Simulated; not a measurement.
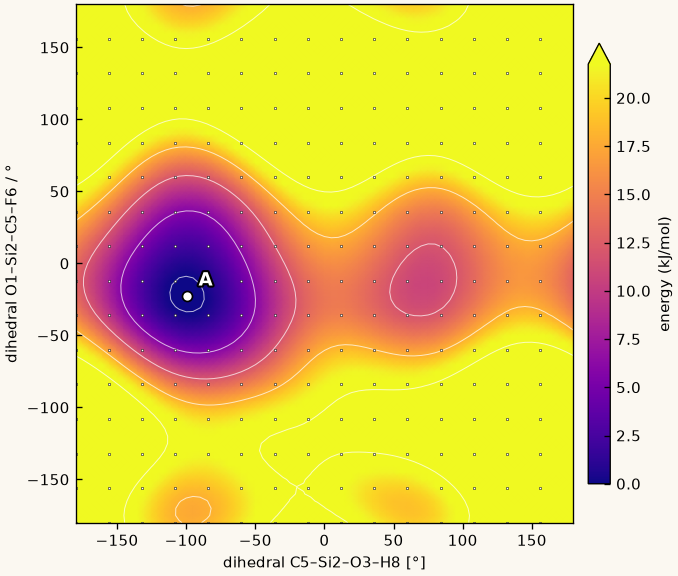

CH5FO3Si, SMILES O[Si](O)(O)CF. First axis: dihedral C5–Si2–O3–H8. Second axis: dihedral O1–Si2–C5–F6. Nothing is relaxed (all other coordinates rigid). The grid has 15 × 15 points. Points are written as (first, second). Energies are in kJ/mol, from the lowest grid point. Method: RKS B3LYP-D4/def2-SVP.

Drawn: a smooth colour map with a few white contour lines, dots at the grid points, one colour for all values above the top of the scale, the well A. Between grid points the surface is interpolated.

> Where is the minimum, and how stiff is the well along each coordinate? Take the well at A.

The interpolated minimum is at dihedral C5–Si2–O3–H8 ≈ −99°, dihedral O1–Si2–C5–F6 ≈ −22°. The curvatures there are about 0.22 eV/rad² and 0.23 eV/rad², with a cross term of about 0.02 eV/rad². Round the minimum the two coordinates are weakly coupled (coupling 0.09 in units of the two stiffnesses). (1 eV is 96.5 kJ/mol.)

Time and hardware: the run behind this (11 atoms in its input) took 30 min (wall time) on one thread of Intel Xeon Platinum 8259CL (Skylake/Cascade Lake). The host was shared, so the time is rough. The program was a development build.
